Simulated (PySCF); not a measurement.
# C₅H₁₄AlNS: what the fields show

Input file:

```
{"job": {"kind": "nmr", "xc": "PBE0", "basis": "pcSseg-1"}, "charge": 0, "multiplicity": 1}
C     -2.017078     0.899148    -0.754411
C     -1.043684     0.220961     0.208308
N     -1.728761    -0.007443     1.464766
C     -0.555627    -1.130893    -0.336094
C      0.695123    -1.553317     0.423989
S      1.473017    -0.036237     1.096683
Al     2.938716     0.169596    -0.838577
C      0.235386     1.067698     0.362800
H     -1.569327     1.017833    -1.736778
H     -2.914979     0.293890    -0.841041
H     -2.296661     1.880246    -0.377394
H     -1.097541    -0.397818     2.155436
H     -2.105529     0.856979     1.835351
H     -1.341977    -1.875975    -0.222520
H     -0.319764    -1.019581    -1.394450
H      0.473942    -2.198935     1.272420
H      1.425627    -2.046409    -0.224396
H      1.897606    -0.157334    -1.975682
H      3.247533     1.685041    -0.574566
H      3.886618    -0.990106    -0.373243
H      0.609383     1.426056    -0.604324
H      0.097566     1.915985     1.032089
```

Launched as:

```sh
OMP_NUM_THREADS=1 python probes_run.py task.json out
```

Geometry: GFN2-xTB.

The calculation used PBE0/pcSseg-1, SCF density, gas phase, non-relativistic (PySCF 2.14.0).

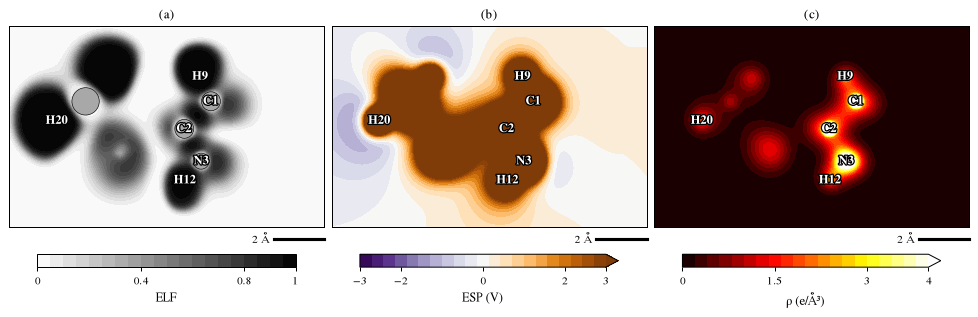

Figure 1. (a) electron localisation function; (b) molecular electrostatic potential; (c) total electron density on the plane of atoms C2, N3 and H12. Grey discs cover the atomic cores in the ELF map.

**Interpret the plot.**

- The section cuts through C, N and H sites.
- C–N (1.45 Å): ρ at the midpoint is about 2 e/Å³; the ELF peaks at about 0.95 between the atoms (localised, covalent bonding).
- C–C (1.53 Å): the density is about 1.6 e/Å³ at the midpoint; the ELF peaks at about 0.95 between the atoms, as expected for a covalent bond.
- N–H (1.01 Å): the density is about 2.8 e/Å³ at the midpoint; the ELF climbs to about 1 towards the hydrogen, as it does in any bond to H: an ordinary covalent bond to hydrogen.
- C–H (1.09 Å): ρ at the midpoint is about 2 e/Å³; the ELF climbs to about 1 towards the hydrogen (an ordinary covalent bond to hydrogen).
- In this plane, outside the dense part of the molecule, the potential is most negative (−1.2 V) near H20.

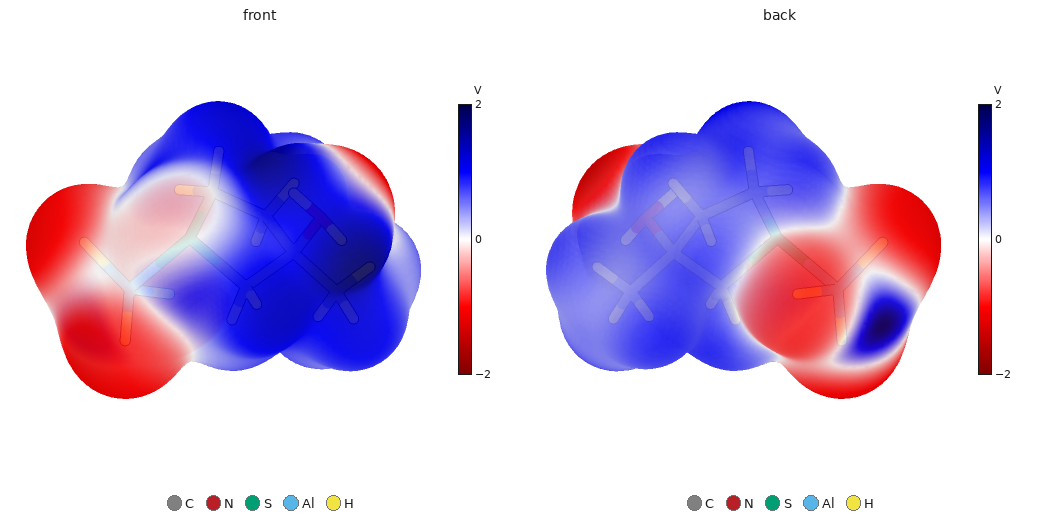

Figure 2. The electrostatic potential painted on the density surface at 0.002 e/bohr³, seen from the front and from behind; the colour scale runs from red (negative) to blue (positive).

**Which sites attract a positive test charge, and which a negative one?**

A positive charge is drawn to the negative regions and a negative charge to the positive ones. The most negative region (about −1.3 V) lies over N3, the most positive (about +1.8 V) over Al7 and H13. N3 is a likely acceptor of a hydrogen bond.

**What dipole moment does the calculation give?**

Its dipole moment is 3.93 D.

Timing: the PBE0/pcSseg-1 NMR shielding run behind this (22 atoms in its input) needed 56 s of wall time on one thread of Arm Neoverse V2, with a peak memory of 1 GiB. The host was shared, so the time is rough.
